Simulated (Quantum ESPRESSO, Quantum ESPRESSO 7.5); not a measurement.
# KTaO3, cubic perovskite type, strained in the (001) plane, stepped through biaxial strain in the plane

Wanted: a table for KTaO3, cubic perovskite type, strained in the (001) plane against biaxial strain in the plane, and what can be fitted to it.

Main program and level: Quantum ESPRESSO 7.5; plane-wave DFT, PBE, JTH PAW pseudopotentials.

## 1. Set-up

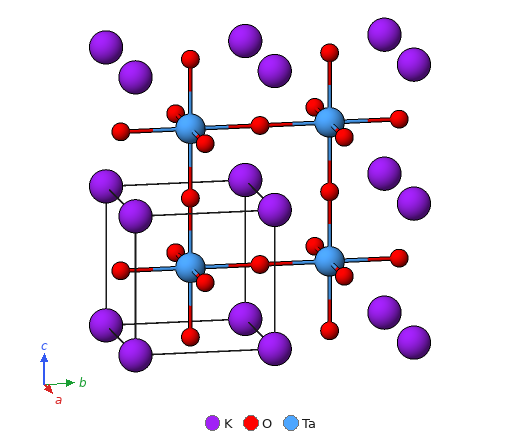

The cell as given, from the side, with the c axis up (potassium purple, oxygen red, tantalum blue). 1×2×2 cells are drawn. Some periodic images of atoms are drawn too.

Structure file:

```cif
data_structure
_symmetry_space_group_name_H-M 'P 1'
_symmetry_Int_Tables_number 1
_cell_length_a 4.0300
_cell_length_b 4.0300
_cell_length_c 4.0300
_cell_angle_alpha 90.000
_cell_angle_beta 90.000
_cell_angle_gamma 90.000
_cell_volume 65.45
loop_
_atom_site_label
_atom_site_type_symbol
_atom_site_fract_x
_atom_site_fract_y
_atom_site_fract_z
_atom_site_occupancy
K1 K 0.00000 0.00000 0.00000 1
O2 O 0.50000 0.50000 0.00000 1
Ta3 Ta 0.50000 0.50000 0.50000 1
O4 O 0.50000 0.00000 0.50000 1
O5 O 0.00000 0.50000 0.50000 1
```

Set-up: The cubic cell is relaxed first; each member is held at its strain in the plane while the axis along [001] relaxes. pwcond (ikind = 0) gives the complex bands along [001] at three points across. Fixed occupations.

Members -2, -1, 0, 1 and 2 took the same steps and show in the table alone.

## 2. Relaxing cell and ions of the reference

The bulk crystal is relaxed in cell and atoms; the members are built on its lattice constants.

The input, ref.vc.in:

```
&control
  prefix = 'ref.vc'
  outdir = './out'
  pseudo_dir = './pseudo'
  nstep = 40
  forc_conv_thr = 0.001
  calculation = 'vc-relax'
/
&system
  ibrav = 0
  nat = 5
  ntyp = 3
  ecutwfc = 56
  ecutrho = 448
  occupations = 'fixed'
/
&electrons
  conv_thr = 1e-10
  mixing_beta = 0.6
  electron_maxstep = 120
/
&ions
/
&cell
  press_conv_thr = 0.2
/
ATOMIC_SPECIES
  K   39.0983  K.GGA_PBE-JTH.UPF
  O   15.9990  O.GGA_PBE-JTH.UPF
  Ta  180.9479  Ta.GGA_PBE-JTH.UPF
CELL_PARAMETERS angstrom
  4.03000000000000 0.00000000000000 0.00000000000000
  0.00000000000000 4.03000000000000 0.00000000000000
  0.00000000000000 0.00000000000000 4.03000000000000
ATOMIC_POSITIONS crystal
  K   0.000000000000 0.000000000000 0.000000000000
  O   0.500000000000 0.500000000000 0.000000000000
  Ta  0.500000000000 0.500000000000 0.500000000000
  O   0.500000000000 0.000000000000 0.500000000000
  O   0.000000000000 0.500000000000 0.500000000000
K_POINTS automatic
  6 6 6 0 0 0
```

The run is started by

```console
OMP_NUM_THREADS=1 mpirun -n 4 pw.x -nk 4 -in ref.vc.in > ref.vc.out
```

The log of the run:

```text
Program PWSCF v.7.5 starts
[citation notice left out]

     Parallel version (MPI & OpenMP), running on       4 processor cores
     Number of MPI processes:                 4
     Threads/MPI process:                     1

     MPI processes distributed on     1 nodes
[...]
Current dimensions of program PWSCF are:
     Max number of different atomic species (ntypx) = 10
     Max number of k-points (npk) =  40000
     Max angular momentum in pseudopotentials (lmaxx) =  4
     file K.GGA_PBE-JTH.UPF: wavefunction(s)  3S 4S 3P 4P 0D renormalized
     file O.GGA_PBE-JTH.UPF: wavefunction(s)  0S 2P 0P renormalized
     file Ta.GGA_PBE-JTH.UPF: wavefunction(s)  5S 6S 5P 6P 5D 0D renormalized
     Message from routine setup:
     using ibrav=0 with symmetry is DISCOURAGED, use correct ibrav instead

     K-points division:     npool     =       4
     Subspace diagonalization in iterative solution of the eigenvalue problem:
     a serial algorithm will be used

     G-vector sticks info
     --------------------
     sticks:   dense  smooth     PW     G-vecs:    dense   smooth      PW
     Sum        2077    1041    305                70751    25173    4067

     Using Slab Decomposition

     bravais-lattice index     =            0
     lattice parameter (alat)  =       7.6156  a.u.
     unit-cell volume          =     441.6841 (a.u.)^3
     number of atoms/cell      =            5
     number of atomic types    =            3
     number of electrons       =        40.00
     number of Kohn-Sham states=           20
     kinetic-energy cutoff     =      56.0000  Ry
     charge density cutoff     =     448.0000  Ry
     scf convergence threshold =      1.0E-10
     mixing beta               =       0.6000
     number of iterations used =            8  plain     mixing
     energy convergence thresh.=      1.0E-04
     force convergence thresh. =      1.0E-03
     press convergence thresh. =      2.0E-01
     Exchange-correlation= SLA PW PBX PBC
                           (   1   4   3   4   0   0   0)
     nstep                     =           40

     celldm(1)=   7.615596  celldm(2)=   0.000000  celldm(3)=   0.000000
     celldm(4)=   0.000000  celldm(5)=   0.000000  celldm(6)=   0.000000

     crystal axes: (cart. coord. in units of alat)
               a(1) = (   1.000000   0.000000   0.000000 )
               a(2) = (   0.000000   1.000000   0.000000 )
               a(3) = (   0.000000   0.000000   1.000000 )

     reciprocal axes: (cart. coord. in units 2 pi/alat)
               b(1) = (  1.000000  0.000000  0.000000 )
               b(2) = (  0.000000  1.000000  0.000000 )
               b(3) = (  0.000000  0.000000  1.000000 )

     PseudoPot. # 1 for K  read from file:
     ./pseudo/K.GGA_PBE-JTH.UPF
     Pseudo is Projector augmented-wave + core cor, Zval =  9.0
     Generated using ATOMPAW code
     Shape of augmentation charge: SINC**2
     Using radial grid of 1013 points,  5 beta functions with:
                l(1) =   0
                l(2) =   0
                l(3) =   1
                l(4) =   1
                l(5) =   2
     Q(r) pseudized with 0 coefficients

     PseudoPot. # 2 for O  read from file:
     ./pseudo/O.GGA_PBE-JTH.UPF
     Pseudo is Projector augmented-wave + core cor, Zval =  6.0
     Generated using ATOMPAW code
     Shape of augmentation charge: SINC**2
     Using radial grid of  943 points,  4 beta functions with:
                l(1) =   0
                l(2) =   0
                l(3) =   1
                l(4) =   1
     Q(r) pseudized with 0 coefficients

     PseudoPot. # 3 for Ta read from file:
     ./pseudo/Ta.GGA_PBE-JTH.UPF
     Pseudo is Projector augmented-wave + core cor, Zval = 13.0
     Generated using ATOMPAW code
     Shape of augmentation charge: SINC**2
     Using radial grid of 1120 points,  6 beta functions with:
                l(1) =   0
                l(2) =   0
                l(3) =   1
                l(4) =   1
                l(5) =   2
                l(6) =   2
     Q(r) pseudized with 0 coefficients

     atomic species   valence    mass     pseudopotential
     K                 9.00    39.09830     K ( 1.00)
     O                 6.00    15.99900     O ( 1.00)
     Ta               13.00   180.94790     Ta( 1.00)

     48 Sym. Ops., with inversion, found

   Cartesian axes

     site n.     atom                  positions (alat units)
         1        K      tau(   1) = (   0.0000000   0.0000000   0.0000000  )
         2        O      tau(   2) = (   0.5000000   0.5000000   0.0000000  )
         3        Ta     tau(   3) = (   0.5000000   0.5000000   0.5000000  )
         4        O      tau(   4) = (   0.5000000   0.0000000   0.5000000  )
         5        O      tau(   5) = (   0.0000000   0.5000000   0.5000000  )

     number of k points=    20
                       cart. coord. in units 2pi/alat
        k(    1) = (   0.0000000   0.0000000   0.0000000), wk =   0.0092593
        k(    2) = (   0.0000000   0.0000000   0.1666667), wk =   0.0555556
        k(    3) = (   0.0000000   0.0000000   0.3333333), wk =   0.0555556
        k(    4) = (   0.0000000   0.0000000  -0.5000000), wk =   0.0277778
        k(    5) = (   0.0000000   0.1666667   0.1666667), wk =   0.1111111
        k(    6) = (   0.0000000   0.1666667   0.3333333), wk =   0.2222222
        k(    7) = (   0.0000000   0.1666667  -0.5000000), wk =   0.1111111
        k(    8) = (   0.0000000   0.3333333   0.3333333), wk =   0.1111111
        k(    9) = (   0.0000000   0.3333333  -0.5000000), wk =   0.1111111
        k(   10) = (   0.0000000  -0.5000000  -0.5000000), wk =   0.0277778
[...]
k(   20) = (  -0.5000000  -0.5000000  -0.5000000), wk =   0.0092593

     Dense  grid:    70751 G-vectors     FFT dimensions: (  54,  54,  54)

     Smooth grid:    25173 G-vectors     FFT dimensions: (  40,  40,  40)

     Estimated max dynamical RAM per process >     117.39 MB

     Estimated total dynamical RAM >     417.75 MB

     Initial potential from superposition of free atoms

     starting charge      39.9803, renormalised to      40.0000
     Starting wfcs are   55 randomized atomic wfcs
     Checking if some PAW data can be deallocated...

     total cpu time spent up to now is        2.6 secs

     per-process dynamical memory:    67.9 Mb

     Self-consistent Calculation

     iteration #  1     ecut=    56.00 Ry     beta= 0.60
     Davidson diagonalization with overlap
     ethr =  1.00E-02,  avg # of iterations =  1.1

     total cpu time spent up to now is        3.2 secs

     total energy              =    -964.82305248 Ry
[...]
celldm(4)=   0.000000  celldm(5)=   0.000000  celldm(6)=   0.000000

     crystal axes: (cart. coord. in units of alat)
               a(1) = (   0.997435   0.000000   0.000000 )
               a(2) = (   0.000000   0.997435   0.000000 )
               a(3) = (   0.000000   0.000000   0.997435 )

     reciprocal axes: (cart. coord. in units 2 pi/alat)
               b(1) = (  1.002572  0.000000  0.000000 )
               b(2) = (  0.000000  1.002572  0.000000 )
               b(3) = (  0.000000  0.000000  1.002572 )

     PseudoPot. # 1 for K  read from file:
     ./pseudo/K.GGA_PBE-JTH.UPF
     Pseudo is Projector augmented-wave + core cor, Zval =  9.0
     Generated using ATOMPAW code
     Shape of augmentation charge: SINC**2
     Using radial grid of 1013 points,  5 beta functions with:
                l(1) =   0
                l(2) =   0
                l(3) =   1
                l(4) =   1
                l(5) =   2
     Q(r) pseudized with 0 coefficients

     PseudoPot. # 2 for O  read from file:
     ./pseudo/O.GGA_PBE-JTH.UPF
     Pseudo is Projector augmented-wave + core cor, Zval =  6.0
     Generated using ATOMPAW code
     Shape of augmentation charge: SINC**2
     Using radial grid of  943 points,  4 beta functions with:
                l(1) =   0
                l(2) =   0
                l(3) =   1
                l(4) =   1
     Q(r) pseudized with 0 coefficients

     PseudoPot. # 3 for Ta read from file:
     ./pseudo/Ta.GGA_PBE-JTH.UPF
     Pseudo is Projector augmented-wave + core cor, Zval = 13.0
     Generated using ATOMPAW code
     Shape of augmentation charge: SINC**2
     Using radial grid of 1120 points,  6 beta functions with:
                l(1) =   0
                l(2) =   0
                l(3) =   1
                l(4) =   1
                l(5) =   2
                l(6) =   2
     Q(r) pseudized with 0 coefficients

     atomic species   valence    mass     pseudopotential
     K                 9.00    39.09830     K ( 1.00)
     O                 6.00    15.99900     O ( 1.00)
     Ta               13.00   180.94790     Ta( 1.00)

     48 Sym. Ops., with inversion, found

   Cartesian axes

     site n.     atom                  positions (alat units)
         1        K      tau(   1) = (   0.0000000   0.0000000   0.0000000  )
         2        O      tau(   2) = (   0.4987174   0.4987174   0.0000000  )
         3        Ta     tau(   3) = (   0.4987174   0.4987174   0.4987174  )
         4        O      tau(   4) = (   0.4987174   0.0000000   0.4987174  )
         5        O      tau(   5) = (   0.0000000   0.4987174   0.4987174  )

     number of k points=    20
                       cart. coord. in units 2pi/alat
        k(    1) = (   0.0000000   0.0000000   0.0000000), wk =   0.0092593
        k(    2) = (   0.0000000   0.0000000   0.1670953), wk =   0.0555556
        k(    3) = (   0.0000000   0.0000000   0.3341906), wk =   0.0555556
        k(    4) = (   0.0000000   0.0000000  -0.5012859), wk =   0.0277778
        k(    5) = (   0.0000000   0.1670953   0.1670953), wk =   0.1111111
        k(    6) = (   0.0000000   0.1670953   0.3341906), wk =   0.2222222
        k(    7) = (   0.0000000   0.1670953  -0.5012859), wk =   0.1111111
        k(    8) = (   0.0000000   0.3341906   0.3341906), wk =   0.1111111
        k(    9) = (   0.0000000   0.3341906  -0.5012859), wk =   0.1111111
        k(   10) = (   0.0000000  -0.5012859  -0.5012859), wk =   0.0277778
[...]
k(   20) = (  -0.5012859  -0.5012859  -0.5012859), wk =   0.0092593

     Dense  grid:    70319 G-vectors     FFT dimensions: (  54,  54,  54)

     Smooth grid:    24837 G-vectors     FFT dimensions: (  40,  40,  40)

     Estimated max dynamical RAM per process >     118.41 MB

     Estimated total dynamical RAM >     422.13 MB

     Initial potential from superposition of free atoms

     starting charge      39.9803, renormalised to      40.0000
     Starting wfcs are   55 randomized atomic wfcs
     Checking if some PAW data can be deallocated...

     total cpu time spent up to now is       37.5 secs

     per-process dynamical memory:    86.5 Mb

     Self-consistent Calculation

     iteration #  1     ecut=    56.00 Ry     beta= 0.60
     Davidson diagonalization with overlap
     ethr =  1.00E-06,  avg # of iterations = 10.2

     total cpu time spent up to now is       38.8 secs

     total energy              =    -964.91354736 Ry
     estimated scf accuracy    <       1.72761366 Ry

[...]
iteration # 34     ecut=    56.00 Ry     beta= 0.60
[...]
End of self-consistent calculation

          k = 0.0000 0.0000 0.0000 (  3071 PWs)   bands (ev):

   -59.3695 -25.8018 -25.8018 -25.8018 -18.9247  -9.0483  -8.3585  -8.3585
    -2.4696  -2.4696  -2.4696   5.9762   5.9762   5.9762   7.3819   7.3819
     7.3819   7.7726   7.7726   7.7726

          k = 0.0000 0.0000 0.1671 (  3074 PWs)   bands (ev):

   -59.3693 -25.8224 -25.8010 -25.8010 -18.9186  -8.9807  -8.3533  -8.2182
    -2.4608  -2.4608  -2.4376   5.3104   5.9535   5.9535   6.9911   6.9911
     7.1311   7.2683   7.6644   7.6644

          k = 0.0000 0.0000 0.3342 (  3098 PWs)   bands (ev):

   -59.3690 -25.8634 -25.7995 -25.7995 -18.9065  -8.9357  -8.3428  -7.7979
    -2.4429  -2.4429  -2.3727   3.8007   5.9165   5.9165   6.3702   6.3702
     6.5219   7.0542   7.5864   7.5864

          k = 0.0000 0.0000-0.5013 (  3082 PWs)   bands (ev):

   -59.3688 -25.8836 -25.7988 -25.7988 -18.9005  -8.9373  -8.3375  -7.5314
    -2.4339  -2.4339  -2.3398   3.0549   5.9241   5.9241   6.0963   6.0963
     6.3225   6.9530   7.5580   7.5580

          k = 0.0000 0.1671 0.1671 (  3077 PWs)   bands (ev):

   -59.3692 -25.8219 -25.8214 -25.8003 -18.9133  -8.8882  -8.2634  -8.1816
    -2.4739  -2.4504  -2.4050   5.2312   5.3581   5.9249   6.2331   6.7728
     7.1088   7.2664   7.4004   7.5508

          k = 0.0000 0.1671 0.3342 (  3101 PWs)   bands (ev):

   -59.3688 -25.8624 -25.8200 -25.7988 -18.9026  -8.8103  -8.2283  -7.8074
    -2.4611  -2.4297  -2.3779   3.7983   5.1924   5.5383   5.8710   6.2652
     6.8126   7.1944   7.2338   7.5578

[...]
highest occupied level (ev):     8.4069

!    total energy              =    -965.69672487 Ry
     total all-electron energy =      -965.696725 Ry
     estimated scf accuracy    <          1.1E-13 Ry

     The total energy is the sum of the following terms:
     one-electron contribution =     -68.84811323 Ry
     hartree contribution      =      59.24133230 Ry
     xc contribution           =     -57.02917837 Ry
     ewald contribution        =    -205.74657483 Ry
     one-center paw contrib.   =    -693.31419074 Ry

     convergence has been achieved in  34 iterations

     Forces acting on atoms (cartesian axes, Ry/au):

     atom    1 type  1   force =     0.00000000    0.00000000    0.00000000
     atom    2 type  2   force =     0.00000000    0.00000000    0.00000000
     atom    3 type  3   force =     0.00000000    0.00000000    0.00000000
     atom    4 type  2   force =     0.00000000    0.00000000    0.00000000
     atom    5 type  2   force =     0.00000000    0.00000000    0.00000000

     Total force =     0.000000     Total SCF correction =     0.000000

     Computing stress (Cartesian axis) and pressure

          total   stress  (Ry/bohr**3)                   (kbar)     P=        0.00
   0.00000003   0.00000000   0.00000000            0.00        0.00        0.00
   0.00000000   0.00000003   0.00000000            0.00        0.00        0.00
   0.00000000   0.00000000   0.00000003            0.00        0.00        0.00

[...]
=------------------------------------------------------------------------------=
   JOB DONE.
=------------------------------------------------------------------------------=
```

Run time: 62 s. Hardware: 4 MPI ranks of Intel Xeon Platinum 8559C (Emerald Rapids), shared host; peak memory 0.7 GiB.

The steps of the relaxation:

| step | energy less that of the first step (eV) | largest force (eV/Å) | volume (Å³) |
| --- | --- | --- | --- |
| 1 | 0.0000 | 0.0000 | 65.45 |
| 2 | -0.0023 | 0.0000 | 64.97 |
| 3 | -0.0023 | 0.0000 | 64.95 |
| 4 | -0.0008 | 0.0000 | 64.95 |

| conventional cell, symmetrised | before | after | change |
| --- | --- | --- | --- |
| a (Å) | 4.030 | 4.020 | -0.3 % |
| b (Å) | 4.030 | 4.020 | -0.3 % |
| c (Å) | 4.030 | 4.020 | -0.3 % |
| volume (Å³/atom) | 13.09 | 12.99 | -0.8 % |

Final coordinates:

```cif
data_structure
_symmetry_space_group_name_H-M 'P 1'
_symmetry_Int_Tables_number 1
_cell_length_a 4.0197
_cell_length_b 4.0197
_cell_length_c 4.0197
_cell_angle_alpha 90.000
_cell_angle_beta 90.000
_cell_angle_gamma 90.000
_cell_volume 64.95
loop_
_atom_site_label
_atom_site_type_symbol
_atom_site_fract_x
_atom_site_fract_y
_atom_site_fract_z
_atom_site_occupancy
K1 K 0.00000 0.00000 0.00000 1
O2 O 0.50000 0.50000 0.00000 1
Ta3 Ta 0.50000 0.50000 0.50000 1
O4 O 0.50000 0.00000 0.50000 1
O5 O 0.00000 0.50000 0.50000 1
```

 The last row is no step: it is a fresh SCF in the final cell with a new plane-wave basis, +1 meV from the row before.

Numbers from this step:

- free energy: -13138.9733 eV
- valence top, on the run's zero: 8.407 eV

(Continued in part 2 of 6.)

[Logs are printed without paths, hosts, clocks, repeated set-up lines and the standing remarks that a program may print on its own settings, such as how far it seeks lower states.]

[Hosts, paths, dates, database ids (printed as entryN), source tags and the programs' standing remarks are cut or masked in the printed files.]

[Maps of the electrostatic potential energy from the unnamed code leave out the sawtooth potential of an applied field or a dipole correction, so their vacuum need not be flat; planar profiles and work functions include it.]
